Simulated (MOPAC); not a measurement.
# CH3FO2 (SMILES OC(O)F): PM6-D3H4 (COSMO water)

Aim: the energy change on altering one bond length of CH3FO2 at PM6-D3H4 (COSMO water), from 2 runs. 

The calculation is run with MOPAC 23.2.5.

2 further runs of the same task are left out: 2 set aside as unsound or not needed.

### 1 The structure to begin with

The species is CH3FO2 (7 atoms), meant as a singlet with charge 0. SMILES: `OC(O)F`. The shape is that of a GFN2-xTB optimisation. This is one conformer, not always the lowest.

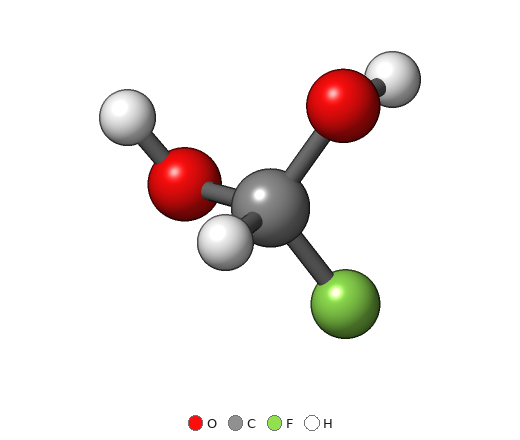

Viewed from a chosen angle; oxygen red, carbon grey, fluorine green, hydrogen white.

### 2 Energy and forces at PM6-D3H4 (COSMO water)

run.mop reads:

```
1SCF PL GRADIENTS EPS=78.4 PM6-D3H4 AUX(PRECISION=6) T=10M THREADS=1
CH3FO2 charge 0

O     -0.674730 1     0.137450 1    -0.995650 1
C     -0.230560 1    -0.068350 1     0.292970 1
O      1.099880 1     0.157520 1     0.458640 1
F     -0.522120 1    -1.373750 1     0.567160 1
H     -0.510770 1     1.049500 1    -1.255920 1
H     -0.765920 1     0.543780 1     1.038380 1
H      1.604220 1    -0.446140 1    -0.105570 1
```

Command:

```sh
mopac run.mop
```

run.out:

```text
MOPAC v23.2.5
PM6-D3H4 CALCULATION RESULTS
[...]
           Empirical Formula: C H3 O2 F  =     7 atoms
      MOLECULAR POINT GROUP   :   C1
[...]
     SCF FIELD WAS ACHIEVED
[...]
          FINAL HEAT OF FORMATION =       -162.39242 KCAL/MOL =    -679.44989 KJ/MOL
          VAN DER WAALS AREA      =         85.09 SQUARE ANGSTROMS
          DIELECTRIC ENERGY       =         -0.43808 EV
          COSMO AREA              =         85.09 SQUARE ANGSTROMS
          COSMO VOLUME            =         66.34 CUBIC ANGSTROMS
          GRADIENT NORM           =         78.76227          =       29.76934 PER ATOM
          IONIZATION POTENTIAL    =         12.213573 EV
          HOMO LUMO ENERGIES (EV) =        -12.214  1.603
          NO. OF FILLED LEVELS    =         13
          MOLECULAR WEIGHT        =         66.0319         POINT GROUP:  C1
[...]
                             CARTESIAN COORDINATES
   1    O       -0.674730000     0.137450000    -0.995650000
   2    C       -0.230560000    -0.068350000     0.292970000
   3    O        1.099880000     0.157520000     0.458640000
   4    F       -0.522120000    -1.373750000     0.567160000
   5    H       -0.510770000     1.049500000    -1.255920000
   6    H       -0.765920000     0.543780000     1.038380000
   7    H        1.604220000    -0.446140000    -0.105570000
           Empirical Formula: C H3 O2 F  =     7 atoms
      MOLECULAR POINT GROUP   :   C1
[...]
              NET ATOMIC CHARGES AND DIPOLE CONTRIBUTIONS
  ATOM NO.   TYPE          CHARGE      No. of ELECS.   s-Pop       p-Pop
    1          O          -0.608807        6.6088     1.78972     4.81909
    2          C           0.510750        3.4893     1.11117     2.37808
    3          O          -0.559689        6.5597     1.79488     4.76481
    4          F          -0.251262        7.2513     1.97253     5.27873
    5          H           0.377211        0.6228     0.62279
    6          H           0.171716        0.8283     0.82828
    7          H           0.360081        0.6399     0.63992
 DIPOLE           X         Y         Z       TOTAL
 POINT-CHG.     0.298     2.243     0.111     2.266
 HYBRID         0.378    -0.139    -0.502     0.643
 SUM            0.676     2.104    -0.391     2.244
[...]
 * JOB ENDED NORMALLY *
[...]
```

It took 0.04 s on 1 thread of Arm Neoverse N1, shared host.

### 3 The distorted shape, same level

input.mop reads:

```
pl eps=78.4 gradients 1scf pm6-d3h4 threads=1 aux(precision=6)
CH3FO2

O     -0.540862 1    -0.015614 1    -1.182041 1
C     -0.096692 1    -0.221414 1     0.106579 1
O      1.233748 1     0.004456 1     0.272249 1
F     -0.388252 1    -1.526814 1     0.380769 1
H     -0.376902 1     0.896436 1    -1.442311 1
H     -0.765920 1     0.543780 1     1.038380 1
H      1.738088 1    -0.599204 1    -0.291961 1
```

Command:

```sh
mopac input.mop
```

input.out:

```text
MOPAC v23.2.5
PM6-D3H4 CALCULATION RESULTS
[...]
           Empirical Formula: C H3 O2 F  =     7 atoms
      MOLECULAR POINT GROUP   :   C1
[...]
     SCF FIELD WAS ACHIEVED
[...]
          FINAL HEAT OF FORMATION =       -149.02585 KCAL/MOL =    -623.52416 KJ/MOL
          VAN DER WAALS AREA      =         87.08 SQUARE ANGSTROMS
          DIELECTRIC ENERGY       =         -0.51382 EV
          COSMO AREA              =         87.08 SQUARE ANGSTROMS
          COSMO VOLUME            =         68.42 CUBIC ANGSTROMS
          GRADIENT NORM           =        170.65283          =       64.50071 PER ATOM
          IONIZATION POTENTIAL    =         11.675343 EV
          HOMO LUMO ENERGIES (EV) =        -11.675  1.646
          NO. OF FILLED LEVELS    =         13
          MOLECULAR WEIGHT        =         66.0319         POINT GROUP:  C1
[...]
                             CARTESIAN COORDINATES
   1    O       -0.540862000    -0.015614000    -1.182041000
   2    C       -0.096692000    -0.221414000     0.106579000
   3    O        1.233748000     0.004456000     0.272249000
   4    F       -0.388252000    -1.526814000     0.380769000
   5    H       -0.376902000     0.896436000    -1.442311000
   6    H       -0.765920000     0.543780000     1.038380000
   7    H        1.738088000    -0.599204000    -0.291961000
           Empirical Formula: C H3 O2 F  =     7 atoms
      MOLECULAR POINT GROUP   :   C1
[...]
              NET ATOMIC CHARGES AND DIPOLE CONTRIBUTIONS
  ATOM NO.   TYPE          CHARGE      No. of ELECS.   s-Pop       p-Pop
    1          O          -0.609736        6.6097     1.78940     4.82034
    2          C           0.437536        3.5625     1.17052     2.39194
    3          O          -0.563575        6.5636     1.79363     4.76994
    4          F          -0.260779        7.2608     1.97206     5.28871
    5          H           0.374855        0.6251     0.62514
    6          H           0.265266        0.7347     0.73473
    7          H           0.356433        0.6436     0.64357
 DIPOLE           X         Y         Z       TOTAL
 POINT-CHG.    -0.151     2.762     0.698     2.853
 HYBRID         0.499    -0.280    -0.664     0.876
 SUM            0.348     2.482     0.034     2.507
[...]
 * JOB ENDED NORMALLY *
[...]
```

Wall time 0.04 s (1 thread of Arm Neoverse N1, shared host).

### 4 Outcome

Level: PM6-D3H4 (COSMO water).

```
                                                         quantity            value
                                       first shape: dipole moment           2.24 D
                                         first shape: HOMO energy        -12.21 eV
                                         first shape: LUMO energy          1.60 eV
                                       first shape: HOMO–LUMO gap         13.82 eV
           first shape: heat of formation at this unrelaxed shape  -162.4 kcal/mol
                            first shape: largest force on an atom       2.566 eV/Å
                                   distorted shape: dipole moment           2.51 D
                                     distorted shape: HOMO energy        -11.68 eV
                                     distorted shape: LUMO energy          1.65 eV
                                   distorted shape: HOMO–LUMO gap         13.32 eV
       distorted shape: heat of formation at this unrelaxed shape  -149.0 kcal/mol
                        distorted shape: largest force on an atom       5.841 eV/Å
energy change with the C2–H6 bond stretched from 1.103 to 1.379 Å         0.580 eV
```

In words: With the C2–H6 bond stretched from 1.103 to 1.379 Å the energy rises by 0.58 eV (13.4 kcal/mol). The first shape isn't relaxed at this level, so the change isn't measured from a minimum. The largest force (first shape) is 2.57 eV/Å: the shape isn't a stationary point for this species at this level.
